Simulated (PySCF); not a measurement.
**C₃H₆F₂: density, localisation and related maps**

```json
{"atom": "C", "x (Å)": "1.1955", "y (Å)": "-0.0722", "z (Å)": "-0.4775"}
{"atom": "C", "x (Å)": "0.1209", "y (Å)": "-0.0891", "z (Å)": "0.5780"}
{"atom": "F", "x (Å)": "0.0925", "y (Å)": "-1.3176", "z (Å)": "1.2070"}
{"atom": "C", "x (Å)": "-1.2706", "y (Å)": "0.1464", "z (Å)": "0.0211"}
{"atom": "F", "x (Å)": "-1.3305", "y (Å)": "1.3950", "z (Å)": "-0.5404"}
{"atom": "H", "x (Å)": "1.1739", "y (Å)": "0.8880", "z (Å)": "-1.0123"}
{"atom": "H", "x (Å)": "1.0287", "y (Å)": "-0.8828", "z (Å)": "-1.2035"}
{"atom": "H", "x (Å)": "2.1891", "y (Å)": "-0.2043", "z (Å)": "-0.0262"}
{"atom": "H", "x (Å)": "0.3254", "y (Å)": "0.6795", "z (Å)": "1.3452"}
{"atom": "H", "x (Å)": "-1.5032", "y (Å)": "-0.6117", "z (Å)": "-0.7473"}
{"atom": "H", "x (Å)": "-2.0161", "y (Å)": "0.0715", "z (Å)": "0.8300"}
```

Geometry: PBE0-D3(BJ)/def2-SVP.

These are results of PySCF, PBE0/pcSseg-1, SCF density, gas phase, non-relativistic, not measurements.

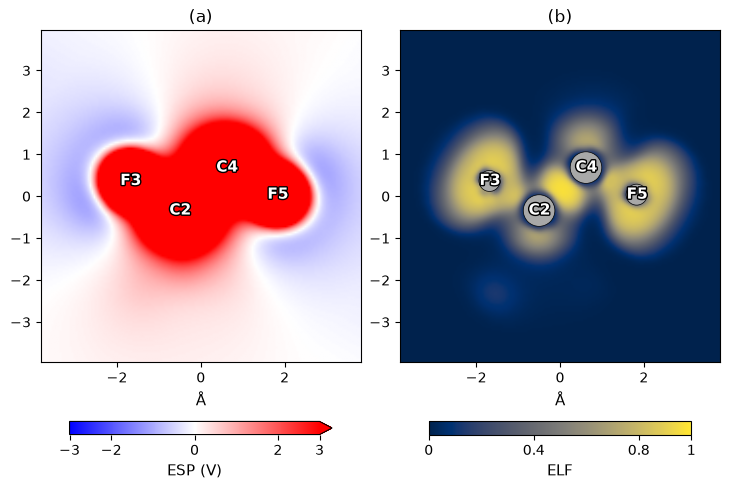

Figure 1. (a) electrostatic potential; (b) electron localisation function on the plane of atoms C2, C4 and F5. Grey discs cover the atomic cores in the ELF map.

Question: Read the bonding off the picture.

Answer:
- Atoms in the plane: C and F.
- C–F (1.37 Å): the ELF peaks at about 0.85 between the atoms: a polar covalent bond.
- C–C (1.52 Å): the ELF peaks at about 0.95 between the atoms: localised, covalent bonding.
- The ELF also peaks beside F5 and F3, away from the bonds: lone-pair regions.
- In this plane, outside the dense part of the molecule, the potential is most negative (−1.1 V) near F3.

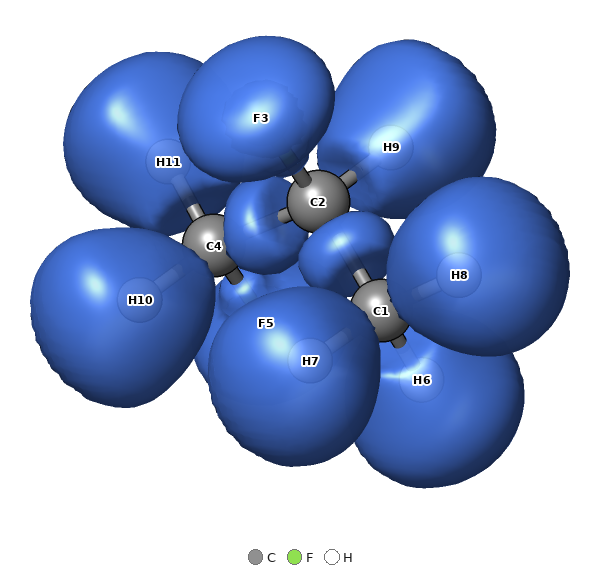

Figure 2. Isosurface of the ELF at 0.75 (blue), seen at an oblique angle. Core shells and regions of very low density are left out.

Question: Identify the bonds, lone pairs and shells in this picture.

Answer: The surface consists of two regions between bonded C–C atoms (shared pairs), six regions around hydrogen nuclei and two regions on F in which the atom's valence shell and bonds are merged. Profiles from the grid: C–C (1.51 Å): the ELF peaks at about 0.95 between the atoms: a covalent bond.

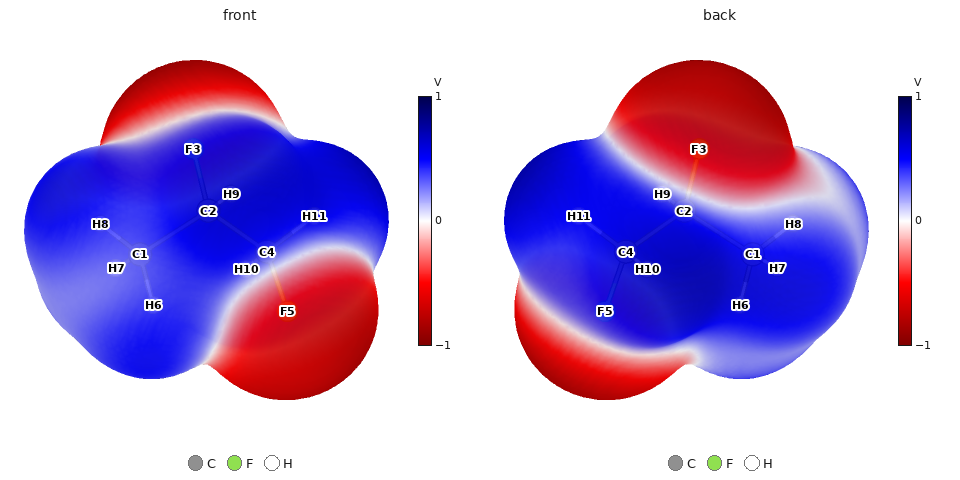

Figure 3. The molecular electrostatic potential painted on the density surface at 0.001 e/bohr³, seen from the front and from behind; the colour scale runs from red (negative) to blue (positive).

Question: Which sites attract a positive test charge, and which a negative one?

Answer: A positive charge is drawn to the negative regions and a negative charge to the positive ones. The most negative region (about −0.8 V) lies over F3 and F5, the most positive (about +0.7 V) over H10 and H11.

Time and hardware: the PBE0/pcSseg-1 NMR shielding run behind this (11 atoms in its input) needed 9.9 s (wall time) on one thread of Arm Neoverse V1, with a peak memory of 0.55 GiB. The host was shared with other jobs, which can slow a run.
